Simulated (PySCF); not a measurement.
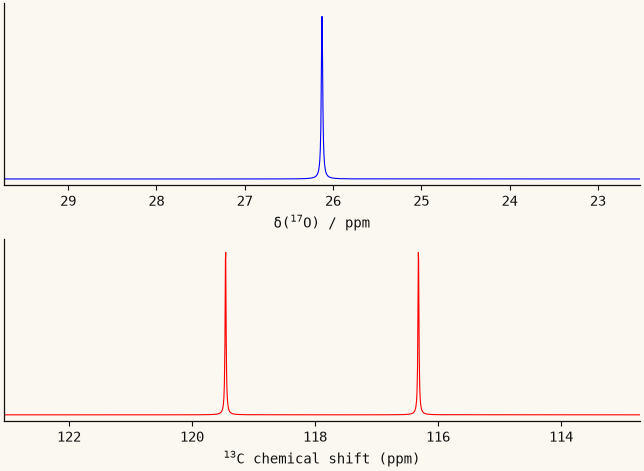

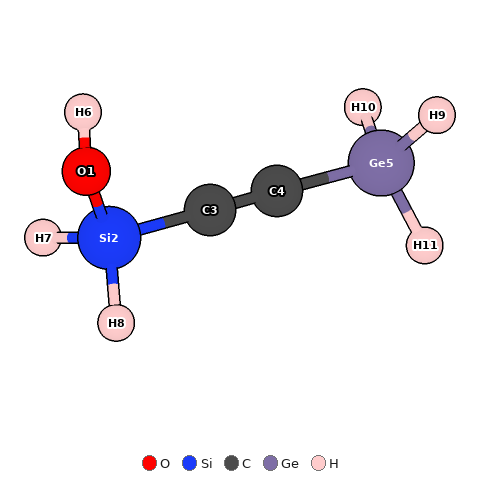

Spectrum and numbered structure of C₂H₆GeOSi, SMILES O[SiH2]C#[C][GeH3], singlet. GIAO shifts, PBE0/pcSseg-1 (IEF-PCM acetonitrile) in PySCF 2.14.0, at a PBE0-D3(BJ)/def2-SVP geometry (no frequency check), against H₂O for ¹⁷O and TMS for ¹³C computed at the same level (¹⁷O: a single water molecule, while the usual scale starts at liquid water and gives values some tens of ppm lower). fully decoupled, line heights follow the number of nuclei, widths are arbitrary (no quadrupolar broadening); values of one conformer, averaged over nuclei that symmetry or rotation about single bonds exchange, these motions taken as fast.

Where does the ¹⁷O line lie?

At 26.1 ppm (O1).

Which atoms give which ¹³C line?

```
δ (ppm)  nuclei  atoms
  119.5       1     C3
  116.3       1     C4
```

Known limits of this run: relativity, spin-orbit coupling included, is left out, which matters for Ge nuclei and their neighbours.

The PBE0/pcSseg-1 NMR shielding run behind this (11 atoms in its input) took 16 s of wall time on one thread of Intel Xeon Platinum 8488C, with a peak memory of 0.87 GiB. The host was shared with other jobs.
